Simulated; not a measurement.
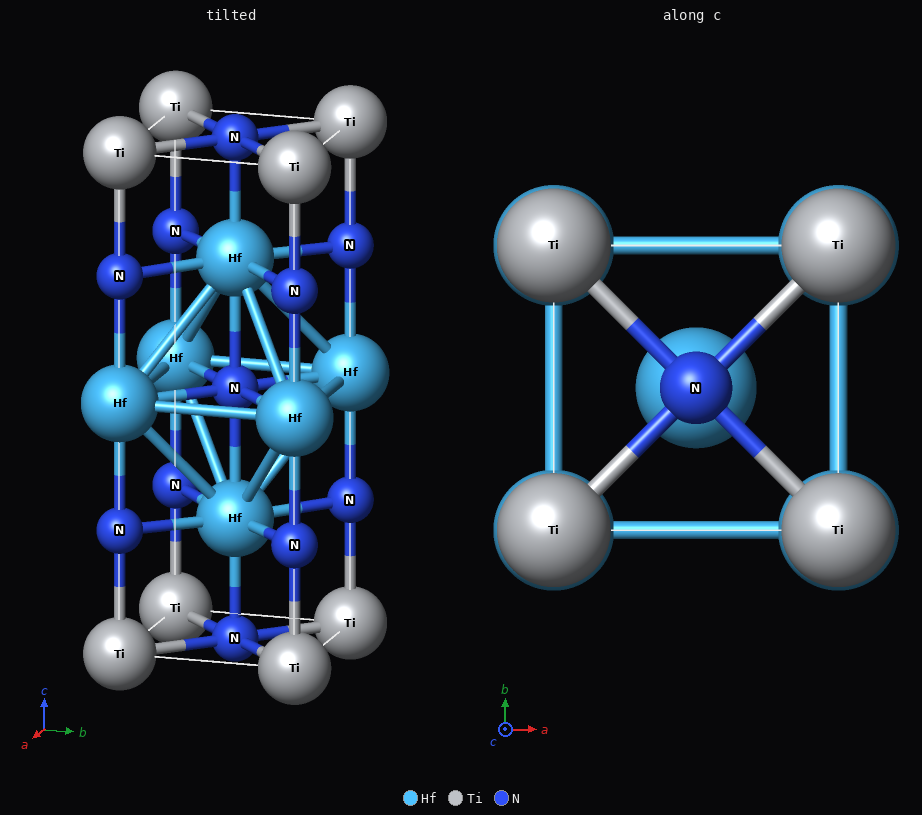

View slightly off an axis and along the c axis, drawn as a ball-and-stick model. The parallelepiped is the conventional unit cell.

Hf₃TiN₄, space group P4/mmm (No. 123), a = 3.176 Å, b = 3.176 Å, c = 8.978 Å, α = 90.00°, β = 90.00°, γ = 90.00°. The model was built from a structure type filled with these elements by a generator (whether the compound takes this form wasn't checked). Earlier steps of the study, as a rule a relaxation of our own, may have changed the cell and positions, so they can lie some per cent off the listed ones. A calculation with the program used it as input.

This one geometry was computed with an electronic-structure code (DFT, plane waves, PAW) at three levels of theory: PBE with spin-orbit coupling, PBE and r2SCAN.

Which level gives the highest pressure at this volume, and what does that say about its equilibrium volume?

Highest: PBE with spin-orbit coupling (-0.3 GPa) and PBE (0.0 GPa), which points to the largest equilibrium volume. Lowest, with the smallest volume: r2SCAN (-3.8 GPa). Levels within 0.5 GPa of each other can't be told apart.

How does the band gap change with the level of theory?

All levels give a metal.

Collect the results in a table.

| level | cutoff (eV) | k-mesh of the run's cell | gap (eV) | pressure (GPa) |
| --- | --- | --- | --- | --- |
| PBE with spin-orbit coupling | 420 | 12×12×4 | metal | -0.3 |
| PBE | 420 | 12×12×4 | metal | 0.0 |
| r2SCAN | 500 | 12×12×4 | metal | -3.8 |

Gaps are taken on the k-mesh, the band path or extra points of each run.

Wall times with 8 atoms in the input: PBE single point, 41 s; r2SCAN single point, 57 s; PBE single point with spin-orbit coupling, 2.3 min. They ran on 4 threads of Intel Xeon Platinum 8259CL (Skylake/Cascade Lake). Launch command: `dft run input.yaml --threads 4 --pin off --max-ram 8192MiB --backend cpu --events-out ev --progress --plain --runs-dir out`. This isn't a like-for-like benchmark. The hosts were shared, so the times are rough. The program was a development build.
